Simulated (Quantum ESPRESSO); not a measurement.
# Band structure of InS

A single layer of InS with a hexagonal cell, 5.2 Å from its lowest to its highest nuclei, a = 3.924 Å in the plane. The bands below were computed with PBE in Quantum ESPRESSO (a plane-wave cutoff of 1088 eV). Dots are the computed points. Zero is the top of the valence band.

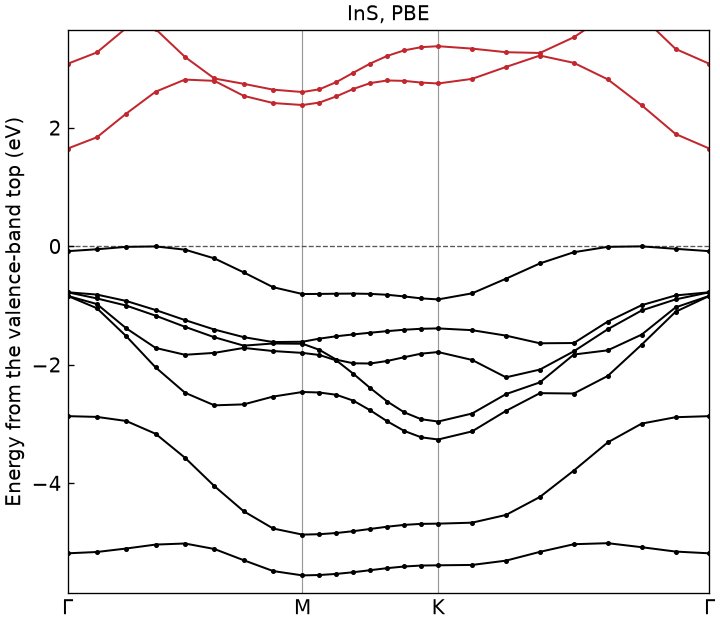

On the lines shown, the highest filled state is between Γ and K (about 25 % of the way from Γ), the lowest empty one at Γ. The gap between them is 1.65 eV and indirect; the smallest vertical gap is 1.73 eV, at Γ. Another maximum, between Γ and M (about 38 % of the way from Γ), lies only 1 meV lower. The top valence bands (7 of them) reach down to −5.6 eV. Gaps from PBE tend to fall short of measured ones, often by a third or more. Spin–orbit coupling is left out.

Measured cost of this study's runs, whether or not they are used above (Quantum ESPRESSO's pw.x, PBE, InS, 4 atoms, cutoff 80 Ry), all on 8 MPI ranks of Arm Neoverse V1, shared host:

| run | k-mesh | wall time |
| --- | --- | --- |
| SCF | 9×9×1 | 39 s |
| bands at fixed density | – | 21 s |

Each time is that of one step. Some steps read the files of earlier runs, which need not all be listed here.

[This study's Quantum ESPRESSO runs used version 7.5.]
